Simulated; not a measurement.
# Monolayer Ti2S2N (M2XT2-fcc type, a generated structure): simulated STM, part 2 of 3

The task: relax monolayer Ti2S2N (M2XT2-fcc type, a generated structure) and compute the vacuum tail of its states by energy, as an STM tip samples it.

DFT PBE+D3(BJ), scalar-relativistic, plane waves, PAW. Earlier steps stand in the parts before.

**3. The cell for the images**

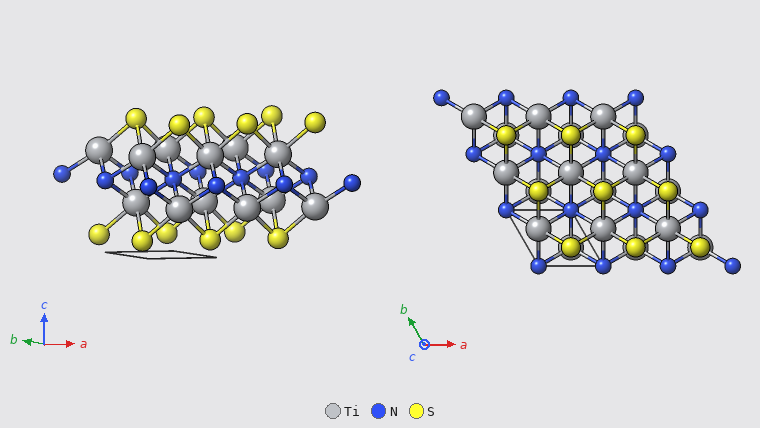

Clean surface before relaxation, seen from the side (left, normal up) and from above (right); titanium light grey, nitrogen blue, sulfur yellow. 3×3 surface cells are drawn (two deep in side views), with atoms on the cell's edges repeated; the outline under the slab is one cell, and the vacuum is left out.

**4. Relaxing the atoms**

File input.yaml:

```yaml
crystal:
  lattice:
    - [3.1444424302, 0.0, 0.0]
    - [-1.5722212151, 2.7231670253, 0.0]
    - [0.0, 0.0, 23.4214731974]
  atoms:
    - { symbol: Ti, position: [0.3333333333, 0.6666666667, 0.549714659] }
    - { symbol: Ti, position: [0.6666666667, 0.3333333333, 0.4502853402] }
    - { symbol: "N", position: [0.0, 0.0, 0.4999999993] }
    - { symbol: S, position: [0.6666666667, 0.3333333333, 0.6157372372] }
    - { symbol: S, position: [0.3333333333, 0.6666666667, 0.3842627628] }
basis:
  ecutwfc: 420.0
  fft_grid_basis: typed
kpoints:
  mp_grid: { grid: [9, 9, 1] }
hamiltonian:
  xc: pbe
  dispersion: d3bj
  pseudopotentials: { kind: paw }
scf:
  occupations: { method: gaussian, width: 0.05 }
output:
  forces: true
  eigenvalues: true
efield:
  axis: 3
  dipole_correction: true
  ramp_width: 0.04
relax:
  adjacent_minimum: "off"
  f_tol: 0.04
  max_steps: 40
```

Command:

```console
$ dft run input.yaml --threads 1 --pin off --max-ram 2211MiB --backend cpu --events-out ev --progress --plain --runs-dir out
```

Log:

```text
Warning: RAYON_NUM_THREADS=1 ignored (pool sized by the plan → 1); use --threads N
Engine: dft, aarch64-unknown-linux-gnu
Pseudopotentials: kind: paw
Pseudopotential: Ti, paw, valence charge 12, recommended cutoff 420 eV (normal), Ti.paw
Pseudopotential: N, paw, valence charge 5, recommended cutoff 420 eV (normal), N.paw
Pseudopotential: S, paw, valence charge 6, recommended cutoff 420 eV (normal), S.paw
Functional definition: PBE
  parameter kappa = 0.804
  parameter beta = 0.06672455060314922
  exchange = pbe_x(kappa = kappa, mu = beta*pi^2/3)
  correlation = pbe_c(beta = beta)
Crystal: 5 atoms, lattice volume = 200.554 Å³
Basis set: ecut = 420 eV, 3883 PW (Γ), exchange–correlation on 48×48×320 points (8 copies of the dense FFT grid, shifted against one another)
Bands: 26, of which v1, the nominal top of the filled ones, is band 21 counted from 1 (20 counted from 0)
Symmetry: 6 space group operations
k-points: 12 of 81 (time reversal used)
Non-local potential: Ti, projectors of the file, l = 0: 3, l = 1: 2, l = 2: 3, l = 3: 1
Non-local potential: N, projectors of the file, l = 0: 2, l = 1: 2, l = 2: 1
Non-local potential: S, projectors of the file, l = 0: 2, l = 1: 2, l = 2: 2
PAW form: soft (Blöchl's): semilocal exchange-correlation on the pseudo side does not see the compensation charge
PAW one-centre angular grid: Ti, 590 points (default); XC on 64 Gauss nodes
PAW one-centre angular grid: N, 110 points (default); XC on 64 Gauss nodes
PAW one-centre angular grid: S, 110 points (default); XC on 64 Gauss nodes
Initial density: superposition of atomic densities (neutral atoms: chi_scale 0, normalization atom), corrected by the library's trained network
Initial wavefunctions: pseudopotential atomic-orbital guess
Functional: x = pbe(κ = 0.804, μ = 0.2195149727645171), c = pbe(β = 0.06672455060314922)
SCF iter   1: F=—  HF=-7196.310806 eV  |F-HF|=—  |Δ(HF+E_count)|=         —  Δρ=3.37e-3  dr2=5.02e-2  ethr=1.77e-3  p=0.000 e·Å  D=1.80e-10 V/Å  ΔV_dip=-0.00 eV  dr2_dipole=1.27e-7  V_vac-E_F(+/−)=6.00/6.00 eV  ⟨swp⟩=7.9  Hψ=1635  notcnv=0
efield: sawtooth ramp at fractional position 0.9800 (placed from the atoms, in the widest stretch of the axis that holds none; the zero of the levels goes with the place), width 0.0400; the density the first Hamiltonian is built on has a dipole p = 0.000 e·Å; the dipole correction subtracts the counter field D = 1.80e-10 V/Å, which shifts the + side's vacuum level by -0.00 eV against the − side's; the planar-averaged density in the ramp window peaks in size at 1.7e-5 e/Å³
preconditioner: auto → LDOS  [insulator: Δε(μ)=0.237 eV  Ē_g=7.483 eV  σ=0.050 eV  W_gap=0.54  n_scr=14 (ndim 8)  ℏωp=13.1 eV  f_vac=0.622  D(μ)=3.33/eV (n_scr^D=12)  ε∞_Penn≈4.1  β→1.0]
SCF iter   2: F=—  HF=-7196.303562 eV  |F-HF|=—  |Δ(HF+E_count)|=   7.24e-3  Δρ=2.58e-3  dr2=1.15e-2  ethr=1.23e-4  p=-0.000 e·Å  D=-4.11e-5 V/Å  ΔV_dip=0.00 eV  dr2_dipole=1.50e-7  V_vac-E_F(+/−)=5.82/5.82 eV  ⟨swp⟩=2.6  Hψ=624  notcnv=0  defer=14
SCF iter   3: F=—  HF=-7196.301642 eV  |F-HF|=—  |Δ(HF+E_count)|=   1.92e-3  Δρ=5.11e-4  dr2=7.86e-4  ethr=2.81e-5  p=-0.000 e·Å  D=-2.04e-5 V/Å  ΔV_dip=0.00 eV  dr2_dipole=2.71e-8  V_vac-E_F(+/−)=5.83/5.83 eV  ⟨swp⟩=2.2  Hψ=492  notcnv=0  defer=14
iter 4 did not close the SCF: its close was put off for the readings that it lacked (scf_convergence_deferred on its scf_iter line)
SCF iter   4: F=-7196.301568 eV  HF=-7196.301565 eV  |F-HF|=2.73e-6  |Δ(HF+E_count)|=   7.65e-5  Δρ=7.47e-5  dr2=1.48e-5  ethr=1.92e-6  p=-0.000 e·Å  D=-7.96e-6 V/Å  ΔV_dip=0.00 eV  dr2_dipole=5.55e-9  V_vac-E_F(+/−)=5.82/5.82 eV  ⟨swp⟩=3.0  Hψ=508  notcnv=0  defer=14
iter 5 did not close the SCF: its close was put off for the readings that it lacked (scf_convergence_deferred on its scf_iter line)
SCF iter   5: F=-7196.301577 eV  HF=-7196.301576 eV  |F-HF|=4.30e-7  |Δ(HF+E_count)|=   1.10e-5  Δρ=2.87e-5  dr2=1.60e-6  ethr=3.60e-8  p=-0.000 e·Å  D=-2.80e-6 V/Å  ΔV_dip=0.00 eV  dr2_dipole=6.20e-10  V_vac-E_F(+/−)=5.81/5.81 eV  ⟨swp⟩=2.5  Hψ=550  notcnv=0  defer=14
SCF iter   6: F=-7196.301577 eV  HF=-7196.301577 eV  |F-HF|=1.85e-7  |Δ(HF+E_count)|=   8.78e-7  Δρ=6.21e-6  dr2=6.23e-8  ethr=3.90e-9  p=-0.000 e·Å  D=-1.58e-6 V/Å  ΔV_dip=0.00 eV  dr2_dipole=1.77e-10  V_vac-E_F(+/−)=5.81/5.81 eV  ⟨swp⟩=8.2  Hψ=1527  notcnv=0
SCF 1 converged in 6 iterations: F = -7196.301577 eV  dr2 = 6.23e-8
relax step   1: F+E_penalty+E_count = -7196.30157727 eV  Δ(F+E_penalty+E_count) = +0.000e0 eV  max|allowed force component| = 5.510e-2 eV/Å  Δτ_max = 0.0000 Å  (6 SCF iters, dr2 threshold 4.00e-5 eV, accepted)
Initial density: handed on by an earlier stage of this run
Initial wavefunctions: those handed on with the density
iter 1 solved again at ethr=5.32e-8 eV; its pass at ethr=3.10e-3 eV (dr2=2.18e-5 eV) is discarded
SCF iter   1: F=—  HF=-7196.301776 eV  |F-HF|=—  |Δ(HF+E_count)|=         —  Δρ=9.31e-5  dr2=2.20e-5  ethr=5.32e-8  p=-0.000 e·Å  D=-1.58e-6 V/Å  ΔV_dip=0.00 eV  dr2_dipole=1.71e-10  V_vac-E_F(+/−)=5.82/5.82 eV  ⟨swp⟩=3.0  Hψ=1093  notcnv=0
efield: sawtooth ramp at fractional position 0.9800 (handed on by an earlier solve), width 0.0400; the density the first Hamiltonian is built on has a dipole p = -0.000 e·Å; the dipole correction subtracts the counter field D = -1.58e-6 V/Å, which shifts the + side's vacuum level by +0.00 eV against the − side's; the planar-averaged density in the ramp window peaks in size at 3.4e-6 e/Å³
preconditioner: auto → LDOS  [insulator: Δε(μ)=0.242 eV  Ē_g=7.496 eV  σ=0.050 eV  W_gap=0.54  n_scr=14 (ndim 8)  ℏωp=13.1 eV  f_vac=0.623  D(μ)=3.33/eV (n_scr^D=12)  ε∞_Penn≈4.1  β→1.0]
SCF iter   2: F=—  HF=-7196.301736 eV  |F-HF|=—  |Δ(HF+E_count)|=   4.03e-5  Δρ=5.58e-5  dr2=1.02e-5  ethr=5.32e-8  p=-0.000 e·Å  D=-5.81e-7 V/Å  ΔV_dip=0.00 eV  dr2_dipole=3.07e-11  V_vac-E_F(+/−)=5.82/5.82 eV  ⟨swp⟩=3.2  Hψ=599  notcnv=0
SCF iter   3: F=—  HF=-7196.301735 eV  |F-HF|=—  |Δ(HF+E_count)|=   6.54e-7  Δρ=9.67e-6  dr2=2.53e-7  ethr=2.48e-8  p=-0.000 e·Å  D=-4.85e-7 V/Å  ΔV_dip=0.00 eV  dr2_dipole=2.20e-11  V_vac-E_F(+/−)=5.82/5.82 eV  ⟨swp⟩=2.0  Hψ=434  notcnv=0
SCF iter   4: F=-7196.301735 eV  HF=-7196.301735 eV  |F-HF|=5.44e-8  |Δ(HF+E_count)|=   1.12e-7  Δρ=2.56e-6  dr2=1.06e-8  ethr=2.44e-10  p=-0.000 e·Å  D=-2.22e-7 V/Å  ΔV_dip=0.00 eV  dr2_dipole=7.72e-12  V_vac-E_F(+/−)=5.82/5.82 eV  ⟨swp⟩=9.8  Hψ=1592  notcnv=0
SCF 2 converged in 4 iterations: F = -7196.301735 eV  dr2 = 1.06e-8
relax step   2: F+E_penalty+E_count = -7196.30173517 eV  Δ(F+E_penalty+E_count) = -1.579e-4 eV  max|allowed force component| = 7.814e-3 eV/Å  Δτ_max = 0.0022 Å  (4 SCF iters, accepted)
SCF converged after 4 iterations
Free energy (F): -7196.301735 eV
Harris-Foulkes:  -7196.301735 eV  (|F-HF|=5.44e-8)
Internal energy: -7196.297579 eV  (E = F + TS)
E sigma→0 (E₀):  -7196.299657 eV
Entropy (-TS):   -0.004156 eV (-0.831 meV/atom)
Fermi energy:    0.169485 eV
Dipole field:    D = 0.000004 V/Å  (p = 0.000004 e·Å, saw-weighted, corrected)
Work function:   Φ+ = 5.8193 eV   Φ− = 5.8194 eV
Levels:          The Fermi level and band energies are counted from a zero that moves with the ramp; work functions are not
--- Per-component energies (eV) ---
  E_band       = -765.407949
  E_kinetic    = 893.566610
  E_local      = -39694.648052  (includes V_loc(G=0)·N_el)
  E_nonlocal   = 114.749704
  E_hartree    = 19394.523018
  E_xc         = -453.018319
  E_vxc        = -500.285695  (∫ρ·V_xc dr)
  E_paw        = -3421.196856  (= ΣΔE_a)
  E_vpaw       = -367.831454  (= ΣTr[D̂ρ^β])
  E_aug_tail   = 0.000320  (compensation charges beyond the density's cutoff)
  E_efield     = 0.000000  (sawtooth field / dipole correction)
  E_vefield    = 0.000000  (∫n·V_field dr)
  E_ewald      = 15971.504675
  E_disp       = -1.778679  (pairwise vdW)
  E_smearing   = -0.004156  (= −TS)
  E_closure    = 0.000000  (closes the sum)
  Σ components = -7196.301735   (vs F -7196.301735, Δ=0.00e0)
--- Forces (eV/Å), atoms counted from 1 ---
  atom   1  Ti     0.00000000     0.00000000    -0.00781217
  atom   2  Ti    -0.00000000     0.00000000     0.00781320
  atom   3  N      0.00000000    -0.00000000     0.00000057
  atom   4  S     -0.00000000    -0.00000000     0.00327173
  atom   5  S      0.00000000     0.00000000    -0.00327534
  max |Σ_I F_I| component: 2.01e-6 eV/Å
--- Band table (eV; the first three rows and the last of 12) ---
  k-point 0: bands = ["-57.0782", "-57.0212", "-33.5164", "-33.2190", "-33.2190", "-33.1908", "-33.1762", "-33.1762", "-15.4386", "-13.2842", "-12.9081", "-6.0195", "-4.1982", "-4.1982", "-3.3882", "-1.6669", "-0.8988", "-0.8988", "0.4155", "0.4155", "0.5489", "0.5489", "0.7371", "1.7727", "1.7727", "1.9518"]
  k-point 1: bands = ["-57.0725", "-57.0186", "-33.5052", "-33.2693", "-33.2315", "-33.2075", "-33.1795", "-33.1775", "-15.3148", "-13.1340", "-12.8332", "-5.8135", "-4.5983", "-4.1666", "-2.9972", "-2.2674", "-0.9233", "-0.9104", "-0.7268", "-0.2722", "0.4073", "1.1264", "1.2276", "1.7505", "1.9584", "2.2959"]
  k-point 2: bands = ["-57.0576", "-57.0123", "-33.4844", "-33.3668", "-33.2754", "-33.2603", "-33.1902", "-33.1751", "-15.0187", "-12.7234", "-12.5849", "-5.3129", "-5.0786", "-4.1257", "-3.2492", "-2.8228", "-2.1351", "-1.3312", "-1.1377", "-0.6602", "-0.1760", "1.3644", "1.5743", "1.8287", "2.5431", "2.5890"]
  k-point 11: bands = ["-57.0095", "-57.0095", "-33.4840", "-33.4561", "-33.4561", "-33.3381", "-33.2243", "-33.2243", "-14.4658", "-11.4373", "-11.4373", "-5.3429", "-5.3429", "-4.6550", "-4.2458", "-3.5625", "-3.2575", "-3.2575", "-2.4139", "-2.4138", "1.4230", "1.4230", "1.5813", "2.5737", "2.5737", "2.8294"]
--- Relaxed structure (2 steps of the walk, 2 accepted, 0 SCFs on fresh bases) ---
  F+E_penalty+E_count = -7196.30173517 eV   max|allowed force component| = 7.814e-3 eV/Å
  atoms:
    - { symbol: Ti, position: [0.33333333333333337, 0.6666666666666667, 0.5496764697614007] }
    - { symbol: Ti, position: [0.6666666666666666, 0.33333333333333337, 0.45032352615957094] }
    - { symbol: N, position: [-5.768346309591624e-24, 9.656169916538357e-32, 0.4999999932591066] }
    - { symbol: S, position: [0.6666666666666666, 0.33333333333333337, 0.6158309206064391] }
    - { symbol: S, position: [0.33333333333333337, 0.6666666666666667, 0.38416908871348265] }
```

Wall time 22 s (1 thread of Arm Neoverse N1, shared host); peak memory 0.4 GiB.

Relaxation path:

| step | E - E(step 1) (eV/cell) | largest force component (eV/Å) |
| --- | --- | --- |
| 1 | 0.0000 | 0.0551 |
| 2 | -0.0002 | 0.0078 |

Step 1 is the start.

From the log: work function 5.82 eV.

[end of part 2 of 3]
